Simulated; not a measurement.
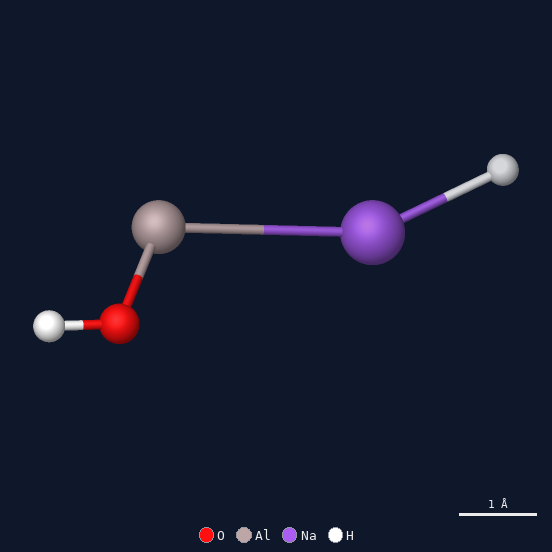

The structure as it stands in the input.

Input:

```yaml
crystal:
  periodic: [false, false, false]
  atoms:
    - {symbol: O, position_ang: [-1.000556, -0.800159, -0.217777]}
    - {symbol: Al, position_ang: [0.305143, 0.307084, 0.028802]}
    - {symbol: Na, position_ang: [2.298016, -0.563366, 1.930296]}
    - {symbol: H, position_ang: [-1.694442, -0.569277, -0.836662]}
    - {symbol: H, position_ang: [3.706268, -0.262563, 3.274634]}
basis:
  gaussian: {orbitals: def2-SVP}
hamiltonian: {xc: pbe, dispersion: d4}
relax: {f_tol: 0.03, max_steps: 250}
```

It was started with:

```sh
dft run in.yaml --threads 2 --pin off --events-out ev --progress --plain --max-ram 4352MiB
```

Output (its end):

```
mean field -13078.04559951 eV, -480.6093111643 hartree, gradient 1.0e-5 eV, S^2 0.000000; 1 other end points of the search recorded, 0 dependent functions left out
the calculation of the forces begins
reference -13078.04564721 eV, -480.6093129172 hartree; 17, 17 occupied and 40, 40 virtual orbitals, 627 factors
Total energy: -13078.11444192 eV, -480.6118410762 hartree
Atom 0 at    -1.294700    -0.477251    -0.641150 Å, force     0.000614     0.001959     0.000474 eV/Å
Atom 1 at     0.188682    -0.132583     0.079134 Å, force     0.007402     0.000506     0.004187 eV/Å
Atom 2 at     2.769165    -0.196171     2.221575 Å, force    -0.001269     0.000793    -0.001931 eV/Å
Atom 3 at    -2.141175    -0.662913    -1.061415 Å, force    -0.007567    -0.002763    -0.003960 eV/Å
Atom 4 at     4.092457    -0.419362     3.581148 Å, force     0.000820    -0.000495     0.001230 eV/Å
Dipole moment:    -1.311748     0.093895    -1.172567 e Å
```

Time and hardware: the run behind this (5 atoms in its input) needed 9 s (wall time) on 2 threads of Arm Neoverse V1. The host was shared, so the time is rough. The program was a development build.
